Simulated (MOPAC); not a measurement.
# MNDO (COSMO toluene) run of BSiH3Cl2 (SMILES [SiH3]B(Cl)Cl)

Aim: the adiabatic electron affinity of BSiH3Cl2 at MNDO (COSMO toluene), from 2 runs. 

The results are computed with MOPAC 23.2.5.

7 further runs of the same task are left out: 3 that didn't finish, 4 set aside as unsound or not needed.

**1. The molecule**

BSiH3Cl2 has 7 atoms, charge 0, and is taken as a singlet. As SMILES, `[SiH3]B(Cl)Cl`. The coordinates come from a GFN2-xTB relaxation. The run starts from this shape.

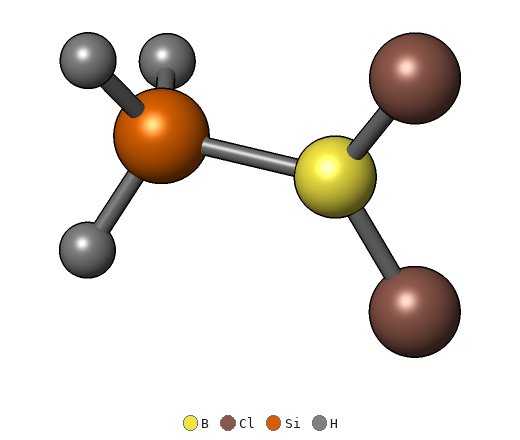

Viewed from a chosen angle; boron yellow, chlorine brown, silicon orange, hydrogen grey.

**2. A geometry optimisation at MNDO (COSMO toluene)**

The input, mol.sdf:

```

     RDKit          3D

  7  6  0  0  0  0  0  0  0  0999 V2000
    0.5544    0.9677    0.0121 B   0  0  0  0  0  0  0  0  0  0  0  0
    2.2768    1.0239    0.0338 Cl  0  0  0  0  0  0  0  0  0  0  0  0
   -0.2595    2.4847   -0.0359 Cl  0  0  0  0  0  0  0  0  0  0  0  0
   -0.4390   -0.7623    0.0080 Si  0  0  0  0  0  4  0  0  0  0  0  0
   -1.7601   -0.6487    0.6309 H   0  0  0  0  0  0  0  0  0  0  0  0
    0.2876   -1.8224    0.7113 H   0  0  0  0  0  0  0  0  0  0  0  0
   -0.6602   -1.2428   -1.3602 H   0  0  0  0  0  0  0  0  0  0  0  0
  2  1  1  0
  3  1  1  0
  4  1  1  0
  5  4  1  0
  6  4  1  0
  7  4  1  0
M  END
$$$$
```

The input, bcl2h3si.mop:

```
CAMP-KING PL ITRY=60 EPS=2.37 CYCLES=200 LBFGS GNORM=0.1 ALLVEC SCFCRT=0.001 MNDO AUX(PRECISION=9) THREADS=1


B   0.55440 1  0.96770 1  0.01210 1
Cl  2.27680 1  1.02390 1  0.03380 1
Cl -0.25950 1  2.48470 1 -0.03590 1
Si -0.43900 1 -0.76230 1  0.00800 1
H  -1.76010 1 -0.64870 1  0.63090 1
H   0.28760 1 -1.82240 1  0.71130 1
H  -0.66020 1 -1.24280 1 -1.36020 1
```

On the command line:

```sh
$ obabel mol.sdf -omop -xk "CAMP-KING PL ITRY=60 EPS=2.37 CYCLES=200 LBFGS GNORM=0.1 ALLVEC SCFCRT=0.001 MNDO AUX(PRECISION=9) THREADS=1" -O bcl2h3si.mop
$ mopac bcl2h3si.mop
```

bcl2h3si.out:

```text
MOPAC v23.2.5
MNDO CALCULATION RESULTS

 *  MNDO       - The MNDO Hamiltonian to be used
 *  EPS=2.37   - USE COSMO IMPLICIT SOLVATION MODEL
 *  CAMP,KING- THE CAMP-KING CONVERGER TO BE USED
 *  LBFGS      - USE THE LBFGS GEOMETRY OPTIMIZER
 *  THREADS=1  - MULTI-THREADING NOT USED
 *  CYCLES=    - DO A MAXIMUM OF 200 STEPS
 *  GNORM      - EXIT WHEN GRADIENT NORM DROPS BELOW 0.100
 *  SCFCRT     - DEFAULT SCF CRITERION REPLACED BY   0.100E-02
 *  ITRY=      - DO A MAXIMUM OF    60 ITERATIONS FOR SCF
 *  AUX        - OUTPUT AUXILIARY INFORMATION
 *  ALLVEC     - PRINT ALL EIGENVECTORS
 *  PL         - MONITOR CONVERGENCE IN DENSITY MATRIX
CAMP-KING PL ITRY=60 EPS=2.37 CYCLES=200 LBFGS GNORM=0.1 ALLVEC SCFCRT=0.001 MNDO AUX(PRECISION=9) THREADS=1

   ATOM   CHEMICAL          X               Y               Z
  NUMBER   SYMBOL      (ANGSTROMS)     (ANGSTROMS)     (ANGSTROMS)

     1       B          0.55440000  *   0.96770000  *   0.01210000  *
     2      Cl          2.27680000  *   1.02390000  *   0.03380000  *
     3      Cl         -0.25950000  *   2.48470000  *  -0.03590000  *
     4      Si         -0.43900000  *  -0.76230000  *   0.00800000  *
     5       H         -1.76010000  *  -0.64870000  *   0.63090000  *
     6       H          0.28760000  *  -1.82240000  *   0.71130000  *
     7       H         -0.66020000  *  -1.24280000  *  -1.36020000  *

          CARTESIAN COORDINATES

    NO.       ATOM           X           Y           Z

     1         B          0.5544      0.9677      0.0121
     2        Cl          2.2768      1.0239      0.0338
     3        Cl         -0.2595      2.4847     -0.0359
     4        Si         -0.4390     -0.7623      0.0080
     5         H         -1.7601     -0.6487      0.6309
     6         H          0.2876     -1.8224      0.7113
     7         H         -0.6602     -1.2428     -1.3602

           Empirical Formula: H3 B Cl2 Si  =     7 atoms

      MOLECULAR POINT GROUP   :   Cs

      RHF CALCULATION, NO. OF DOUBLY OCCUPIED LEVELS = 12

          Geometry optimization using L-BFGS
  SCF CRITERION =    0.1000E-02
 ITERATION   1 PLS= 0.100E+01 0.000E+00 ENERGY     2072.561910 DELTAE 1972.5619097
 ITERATION   2 PLS= 0.125E+01 0.000E+00 ENERGY       19.061202 DELTAE-2053.5007075
 ITERATION   3 PLS= 0.941E-01 0.000E+00 ENERGY      -11.960802 DELTAE  -31.0220046
 ITERATION   4 PLS= 0.759E-01 0.000E+00 ENERGY     -229.401012 DELTAE -217.4402094
 ITERATION   5 PLS= 0.171E-01 0.000E+00 ENERGY      -49.618319 DELTAE  179.7826930
 ITERATION   6 PLS= 0.167E-01 0.000E+00 ENERGY      -51.024661 DELTAE   -1.4063422
 ITERATION   7 PLS= 0.102E-01 0.000E+00 ENERGY      -54.315042 DELTAE   -3.2903815
 ITERATION   8 PLS= 0.330E-02 0.000E+00 ENERGY      -52.347669 DELTAE    1.9673731
 ITERATION   9 PLS= 0.265E-02 0.000E+00 ENERGY      -52.390946 DELTAE   -0.0432768
 ITERATION  10 PLS= 0.226E-02 0.000E+00 ENERGY      -53.066476 DELTAE   -0.6755295
[... 117 lines of further cycles ...]
 CYCLE:    20 TIME:   0.008 TIME LEFT:  2.00D  GRAD.:     0.247 HEAT: -63.99965
 ITERATION   1 PLS= 0.273E-05 0.000E+00 ENERGY      -63.999896 DELTAE -163.9998959
 ITERATION   2 PLS= 0.293E-04 0.000E+00 ENERGY      -63.999913 DELTAE   -0.0000174
 ITERATION   3 PLS= 0.198E-04 0.000E+00 ENERGY      -63.999921 DELTAE   -0.0000079
 ITERATION   4 PLS= 0.137E-04 0.000E+00 ENERGY      -63.999951 DELTAE   -0.0000299
 CYCLE:    21 TIME:   0.000 TIME LEFT:  2.00D  GRAD.:     0.093 HEAT: -63.99993
 ITERATION   1 PLS= 0.356E-05 0.000E+00 ENERGY      -63.999929 DELTAE -163.9999293
 ITERATION   2 PLS= 0.272E-05 0.000E+00 ENERGY      -63.999929 DELTAE   -0.0000002
 ITERATION   3 PLS= 0.211E-05 0.000E+00 ENERGY      -63.999930 DELTAE   -0.0000001
 ITERATION   4 PLS= 0.165E-05 0.000E+00 ENERGY      -63.999930 DELTAE   -0.0000000

 -------------------------------------------------------------------------------
 CAMP-KING PL ITRY=60 EPS=2.37 CYCLES=200 LBFGS GNORM=0.1 ALLVEC SCFCRT=0.001 MNDO AUX(PRECISION=9) THREADS=1

     HERBERTS TEST WAS SATISFIED IN BFGS
     SCF FIELD WAS ACHIEVED

                              MNDO CALCULATION

          FINAL HEAT OF FORMATION =        -63.99993 KCAL/MOL =    -267.77571 KJ/MOL
          VAN DER WAALS AREA      =        137.76 SQUARE ANGSTROMS

          DIELECTRIC ENERGY       =         -0.11949 EV
          COSMO AREA              =        137.76 SQUARE ANGSTROMS
          COSMO VOLUME            =        130.20 CUBIC ANGSTROMS

          GRADIENT NORM           =          0.09330          =       0.03526 PER ATOM
          IONIZATION POTENTIAL    =         11.119509 EV
          HOMO LUMO ENERGIES (EV) =        -11.120 -0.322
          NO. OF FILLED LEVELS    =         12
          MOLECULAR WEIGHT        =        112.8252         POINT GROUP:  Cs

          MOLECULAR DIMENSIONS (Angstroms)

            Atom       Atom       Distance
            H     5   Cl     2     4.30894
           Cl     3    H     6     4.15825
           Cl     3    H     7     1.92966

          SCF CALCULATIONS        =         23

          WALL-CLOCK TIME         =      0.078 SECONDS
          COMPUTATION TIME        =      0.072 SECONDS

   ATOM   CHEMICAL          X               Y               Z
  NUMBER   SYMBOL      (ANGSTROMS)     (ANGSTROMS)     (ANGSTROMS)

     1       B          0.50539567  *   0.88039151  *   0.00656019  *
     2      Cl          2.28224619  *   0.97931847  *   0.02889449  *
     3      Cl         -0.30857093  *   2.46238701  *  -0.04240389  *
     4      Si         -0.46972808  *  -0.81940421  *   0.00679983  *
     5       H         -1.67788949  *  -0.61277522  *   0.62011958  *
     6       H          0.27928238  *  -1.73755102  *   0.69534324  *
     7       H         -0.61073574  *  -1.15226653  *  -1.31531344  *

                             CARTESIAN COORDINATES

   1    B        0.505395675     0.880391505     0.006560186
   2   Cl        2.282246189     0.979318469     0.028894492
   3   Cl       -0.308570934     2.462387007    -0.042403889
   4   Si       -0.469728080    -0.819404207     0.006799832
   5    H       -1.677889488    -0.612775221     0.620119585
   6    H        0.279282383    -1.737551022     0.695343238
   7    H       -0.610735745    -1.152266531    -1.315313444

           Empirical Formula: H3 B Cl2 Si  =     7 atoms

      MOLECULAR POINT GROUP   :   Cs

                EIGENVECTORS

   Root No.       1         2         3         4         5         6         7         8

                 1 a'      1 a"      2 a'      3 a'      2 a"      4 a'      5 a'      3 a"

               -26.868   -25.409   -23.315   -19.404   -16.023   -14.347   -14.229   -12.729

  S   B    1    0.5108   -0.0001    0.3918   -0.3894    0.0000   -0.2283    0.0062    0.0001
  Px  B    1    0.0391    0.1751   -0.0849   -0.1303    0.4411    0.1720   -0.0089    0.0028
  Py  B    1    0.0684   -0.1001   -0.1481   -0.2270   -0.2527    0.3005    0.0011   -0.0018
  Pz  B    1   -0.0021    0.0048   -0.0000    0.0016    0.0121    0.0038    0.3452    0.0001
  S  Cl    2    0.5269    0.6890   -0.4182    0.2021   -0.1363   -0.0144    0.0003   -0.0006
  Px Cl    2   -0.2143   -0.0663   -0.1594    0.3757   -0.5242   -0.1086   -0.0071    0.0027
  Py Cl    2   -0.0041   -0.0260   -0.0564   -0.1077   -0.2558    0.5660   -0.0017   -0.0158
  Pz Cl    2   -0.0032   -0.0004   -0.0016    0.0068   -0.0012    0.0009    0.6469   -0.7055
  S  Cl    3    0.5268   -0.6886   -0.4190    0.2018    0.1364   -0.0143    0.0003    0.0007
  Px Cl    3    0.1049   -0.0111    0.0319   -0.2831   -0.0450    0.5426   -0.0243   -0.0145
  Py Cl    3   -0.1869    0.0704   -0.1661    0.2688    0.5814    0.1932    0.0085    0.0224
  Pz Cl    3    0.0055   -0.0017    0.0037   -0.0113   -0.0145    0.0192    0.6462    0.7056
  S  Si    4    0.2475   -0.0003    0.5079    0.4178    0.0002    0.1131   -0.0015   -0.0000
  Px Si    4    0.0249    0.0119    0.0251   -0.0461    0.0884   -0.1150   -0.0017   -0.0239
  Py Si    4    0.0434   -0.0069    0.0438   -0.0802   -0.0509   -0.2008    0.0029    0.0138
  Pz Si    4   -0.0004    0.0003   -0.0008   -0.0005    0.0024    0.0036    0.1211   -0.0011
  S   H    5    0.0853   -0.0062    0.2221    0.2652   -0.0818    0.1833    0.0659    0.0364
  S   H    6    0.0852    0.0059    0.2221    0.2652    0.0812    0.1843    0.0680   -0.0368
  S   H    7    0.0868   -0.0001    0.2247    0.2630    0.0011    0.1713   -0.1429    0.0002

   Root No.       9        10        11        12        13        14        15        16

                 6 a'      4 a"      5 a"      7 a'      8 a'      9 a'      6 a"     10 a'

               -12.648   -12.578   -12.369   -11.120    -0.322     0.069     1.866     2.273

  S   B    1    0.0063   -0.0004   -0.0001    0.3504   -0.5024   -0.0025   -0.0000    0.0727
  Px  B    1   -0.0064    0.0653   -0.0705   -0.2158   -0.1251   -0.0140    0.3935    0.1293
  Py  B    1   -0.0105   -0.0368    0.0404   -0.3767   -0.2183    0.0190   -0.2256    0.2188
  Pz  B    1    0.0064    0.0018   -0.0021    0.0068   -0.0035    0.9041    0.0110   -0.1231
  S  Cl    2    0.0009   -0.0119    0.0126    0.0051    0.0583    0.0004   -0.0469   -0.0201
  Px Cl    2    0.0087   -0.1694    0.2256    0.3149   -0.3419    0.0011    0.2262    0.1007
  Py Cl    2    0.0198    0.1508   -0.6349    0.3966    0.0478   -0.0054    0.0591   -0.0339
  Pz Cl    2    0.1562    0.0356    0.0264   -0.0073   -0.0036   -0.2347    0.0021    0.0249
  S  Cl    3    0.0008    0.0118   -0.0125    0.0051    0.0583    0.0004    0.0469   -0.0200
  Px Cl    3    0.0081   -0.2137    0.6625    0.1828    0.2141    0.0046    0.0637   -0.0810
  Py Cl    3    0.0211    0.0685    0.1266    0.4725   -0.2702   -0.0073   -0.2251    0.0697
  Pz Cl    3    0.1550   -0.0457   -0.0026   -0.0111    0.0117   -0.2346    0.0058    0.0198
  S  Si    4   -0.0001   -0.0000    0.0001    0.0297    0.2340    0.0021    0.0001   -0.3795
  Px Si    4    0.0201   -0.3952   -0.1178    0.1674    0.3015   -0.0038    0.6152    0.2554
  Py Si    4    0.0110    0.2266    0.0675    0.2932    0.5258    0.0025   -0.3535    0.4638
  Pz Si    4   -0.4739   -0.0117   -0.0029    0.0228    0.0173    0.1924    0.0162    0.4145
  S   H    5   -0.3452    0.5865    0.1815   -0.1289   -0.0755   -0.0739    0.2988    0.2010
  S   H    6   -0.3547   -0.5808   -0.1788   -0.1293   -0.0755   -0.0763   -0.2955    0.1979
  S   H    7    0.6931   -0.0049   -0.0024   -0.1630   -0.0747    0.1532   -0.0036    0.4634

   Root No.      17        18        19

                11 a'      7 a"     12 a'

                 2.332     2.807     3.120

  S   B    1   -0.0343   -0.0001    0.0103
  Px  B    1   -0.0567    0.6020    0.3326
  Py  B    1   -0.1109   -0.3464    0.5776
  Pz  B    1   -0.2181    0.0168   -0.0029
  S  Cl    2    0.0093   -0.0667   -0.0481
  Px Cl    2   -0.0476    0.2994    0.2181
  Py Cl    2    0.0168    0.0659   -0.0574
  Pz Cl    2    0.0411    0.0022    0.0037
  S  Cl    3    0.0094    0.0669   -0.0478
  Px Cl    3    0.0370    0.0955   -0.1594
  Py Cl    3   -0.0322   -0.2922    0.1577
  Pz Cl    3    0.0435    0.0086   -0.0066
  S  Si    4    0.2132   -0.0010    0.4983
  Px Si    4   -0.1660   -0.4412    0.1397
  Py Si    4   -0.2536    0.2529    0.2446
  Pz Si    4    0.7419   -0.0127   -0.0113
  S   H    5   -0.3213   -0.1751   -0.1990
  S   H    6   -0.3269    0.1744   -0.1983
  S   H    7    0.1706    0.0021   -0.2077

              NET ATOMIC CHARGES AND DIPOLE CONTRIBUTIONS

  ATOM NO.   TYPE          CHARGE      No. of ELECS.   s-Pop       p-Pop
    1          B          -0.168475        3.1685     1.48209     1.68639
    2         Cl          -0.194351        7.1944     1.97429     5.22006
    3         Cl          -0.194641        7.1946     1.97429     5.22035
    4         Si           1.667226        2.3328     1.01496     1.31781
    5          H          -0.371203        1.3712     1.37120
    6          H          -0.370760        1.3708     1.37076
    7          H          -0.367796        1.3678     1.36780
 DIPOLE           X         Y         Z       TOTAL
 POINT-CHG.    -2.439    -4.268     0.042     4.916
 HYBRID         0.700     1.221    -0.018     1.407
 SUM           -1.740    -3.047     0.024     3.509

          ATOMIC ORBITAL ELECTRON POPULATIONS

     Atom    s        px        py        pz
    1  B   1.48209   0.67292   0.77464   0.23884
    2 Cl   1.97429   1.36462   1.97028   1.88517
    3 Cl   1.97429   1.81526   1.52029   1.88481
    4 Si   1.01496   0.44721   0.39080   0.47980
    5  H   1.37120
    6  H   1.37076
    7  H   1.36780

 *                    *
 * JOB ENDED NORMALLY *
 *                    *

 TOTAL JOB TIME:             0.08 SECONDS

 == MOPAC DONE ==
```

Wall time 0.1 s (1 thread of Arm Neoverse V1, shared host).

Steps, from the record of the run:

```
step  energy from the first frame kept (eV)  largest force (eV/Å)
   0                                 0.0000                2.4531
   1                                -0.0053                2.4250
   2                                -0.3721                0.4161
   3                                -0.0060                2.4381
   4                                -0.3719                0.4051
   5                                -0.3801                0.2452
   6                                -0.3884                0.1550
   7                                -0.3948                0.1596
   8                                -0.3964                0.4001
   9                                -0.3986                0.0366
  10                                -0.3987                0.0241
  11                                -0.3989                0.0278
  12                                -0.3990                0.0370
  13                                -0.3987                0.0102
  14                                -0.3987                0.0099
  15                                -0.3987                0.0097
  16                                -0.3987                0.0154
  17                                -0.3989                0.0536
  18                                -0.3990                0.0065
  19                                -0.3990                0.0078
  20                                -0.3990                0.0025
```

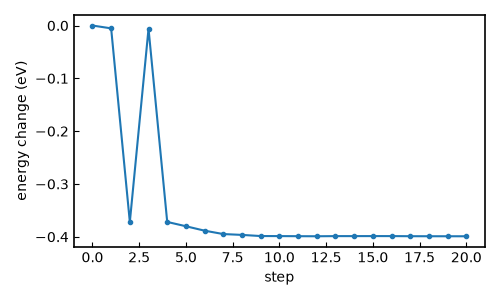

Energy along the run.

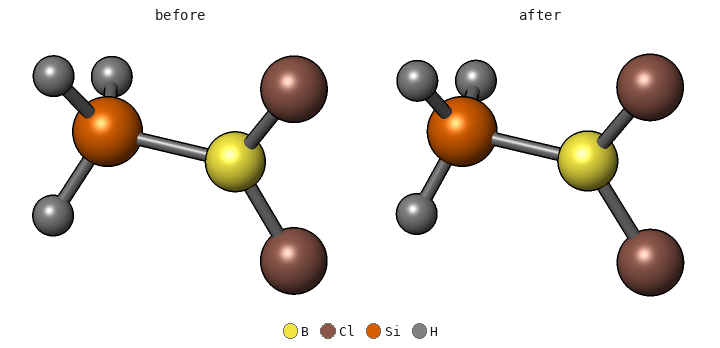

Before and after, at one scale.

After the run. Bond lengths: B1–Cl2 1.780 Å, B1–Cl3 1.780 Å, B1–Si4 1.960 Å, Si4–H5 1.371 Å, Si4–H6 1.370 Å, Si4–H7 1.371 Å. Angles: Cl2–B1–Cl3 114.1°, Cl2–B1–Si4 123.0°, Cl3–B1–Si4 122.9°, B1–Si4–H5 107.9°, B1–Si4–H6 108.0°, B1–Si4–H7 105.2°, H5–Si4–H6 111.0°, H5–Si4–H7 112.2°, H6–Si4–H7 112.2°.

**3. The doublet anion, same level**

mol.sdf is that of step 2.

The input, input.mop:

```
SCFCRT=0.001 CYCLES=200 ITRY=60 CHARGE=-1 ALLVEC GNORM=0.1 EPS=2.37 UHF PL CAMP-KING LBFGS MNDO AUX(PRECISION=6) THREADS=1


B   0.55440 1  0.96770 1  0.01210 1
Cl  2.27680 1  1.02390 1  0.03380 1
Cl -0.25950 1  2.48470 1 -0.03590 1
Si -0.43900 1 -0.76230 1  0.00800 1
H  -1.76010 1 -0.64870 1  0.63090 1
H   0.28760 1 -1.82240 1  0.71130 1
H  -0.66020 1 -1.24280 1 -1.36020 1
```

On the command line:

```sh
$ obabel mol.sdf -omop -xk "SCFCRT=0.001 CYCLES=200 ITRY=60 CHARGE=-1 ALLVEC GNORM=0.1 EPS=2.37 UHF PL CAMP-KING LBFGS MNDO AUX(PRECISION=6) THREADS=1" -O input.mop
$ mopac input.mop
```

input.out (excerpt; [...] marks lines left out):

```text
MOPAC v23.2.5
MNDO CALCULATION RESULTS
[...]
 *  GNORM      - EXIT WHEN GRADIENT NORM DROPS BELOW 0.100
[...]
           Empirical Formula: H3 B Cl2 Si  =     7 atoms
      MOLECULAR POINT GROUP   :   Cs
[...]
 CYCLE:    30 TIME:   0.000 TIME LEFT:  2.00D  GRAD.:     0.416 HEAT: -118.1979
[...]
 CYCLE:    31 TIME:   0.008 TIME LEFT:  2.00D  GRAD.:     0.077 HEAT: -118.2016
[...]
     HERBERTS TEST WAS SATISFIED IN BFGS
     SCF FIELD WAS ACHIEVED
[...]
          FINAL HEAT OF FORMATION =       -118.20246 KCAL/MOL =    -494.55910 KJ/MOL
          VAN DER WAALS AREA      =        137.04 SQUARE ANGSTROMS
          DIELECTRIC ENERGY       =         -1.19516 EV
          COSMO AREA              =        137.04 SQUARE ANGSTROMS
          COSMO VOLUME            =        130.44 CUBIC ANGSTROMS
          GRADIENT NORM           =          0.22193          =       0.08388 PER ATOM
          IONIZATION POTENTIAL    =          4.574391 EV
          ALPHA SOMO LUMO (EV)    =         -4.574  4.197
          BETA  SOMO LUMO (EV)    =         -7.543  3.415
          NO. OF ALPHA ELECTRONS  =         13
          NO. OF BETA  ELECTRONS  =         12
          MOLECULAR WEIGHT        =        112.8252         POINT GROUP:  Cs
[...]
              NET ATOMIC CHARGES AND DIPOLE CONTRIBUTIONS
  ATOM NO.   TYPE          CHARGE      No. of ELECS.   s-Pop       p-Pop
    1          B          -0.338959        3.3390     1.56155     1.77741
    2         Cl          -0.400385        7.4004     1.97719     5.42319
    3         Cl          -0.400976        7.4010     1.97722     5.42376
    4         Si           1.386779        2.6132     1.05233     1.56089
    5          H          -0.414746        1.4147     1.41475
    6          H          -0.413969        1.4140     1.41397
    7          H          -0.417744        1.4177     1.41774
 DIPOLE           X         Y         Z       TOTAL
 POINT-CHG.    -0.658    -1.172     0.198     1.359
 HYBRID        -0.041    -0.095    -0.841     0.847
 SUM           -0.699    -1.267    -0.643     1.584
[...]
                    (S**2)  =    0.756106
[...]
 * JOB ENDED NORMALLY *
[...]
```

It took 0.16 s on 1 thread of Arm Neoverse V1, shared host.

Steps, from the record of the run:

```
step  energy from the first frame kept (eV)  largest force (eV/Å)
   0                                 0.0000                3.2589
   2                                -0.4594                0.7138
   4                                -0.4615                0.7049
   6                                -0.5221                0.4050
   8                                 1.0696                3.5524
  10                                -0.5576                1.3819
  12                                -0.6100                0.9104
  14                                -0.7637                1.4203
  16                                -0.8217                0.1473
  18                                -0.8281                0.1520
  20                                -0.8304                0.2128
  22                                -0.8315                0.0290
  24                                -0.8315                0.0739
  26                                -0.8319                0.0044
  28                                -0.8319                0.0053
  30                                -0.8319                0.0019
```

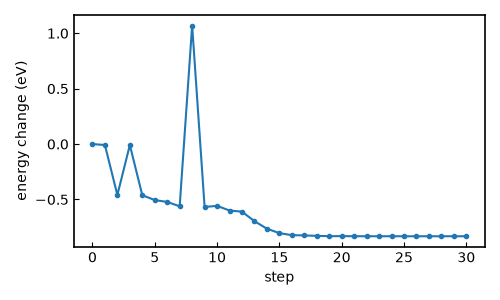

Energy along the run.

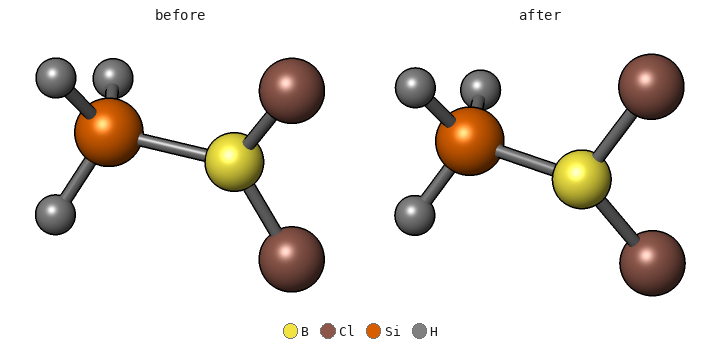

Before and after, at one scale.

After the run. Bond lengths: B1–Cl2 1.849 Å, B1–Cl3 1.849 Å, B1–Si4 1.927 Å, Si4–H5 1.394 Å, Si4–H6 1.393 Å, Si4–H7 1.393 Å. Angles: Cl2–B1–Cl3 112.4°, Cl2–B1–Si4 116.1°, Cl3–B1–Si4 115.8°, B1–Si4–H5 112.1°, B1–Si4–H6 112.1°, B1–Si4–H7 115.6°, H5–Si4–H6 105.0°, H5–Si4–H7 105.6°, H6–Si4–H7 105.6°.

**4. Outcome**

Level: MNDO (COSMO toluene).

```
                                                              quantity            value
                                       singlet BSiH3Cl2: dipole moment           3.51 D
                                         singlet BSiH3Cl2: HOMO energy        -11.12 eV
                                         singlet BSiH3Cl2: LUMO energy         -0.32 eV
                                       singlet BSiH3Cl2: HOMO–LUMO gap         10.80 eV
                                   singlet BSiH3Cl2: heat of formation   -64.0 kcal/mol
                             doublet anion: HOMO energy (over α and β)         -4.57 eV
                             doublet anion: LUMO energy (over α and β)          3.42 eV
                                      doublet anion: heat of formation  -118.2 kcal/mol
                                                   doublet anion: ⟨S²⟩            0.756
adiabatic electron affinity (to the doublet anion, no zero-point term)         2.350 eV
```

In words: The adiabatic electron affinity (to the doublet anion, no zero-point term) is 2.35 eV (227 kJ/mol). The optimisation (singlet BSiH3Cl2) took 20 steps and changed the energy by -0.399 eV. The optimisation (doublet anion) took 30 steps and changed the energy by -0.832 eV.
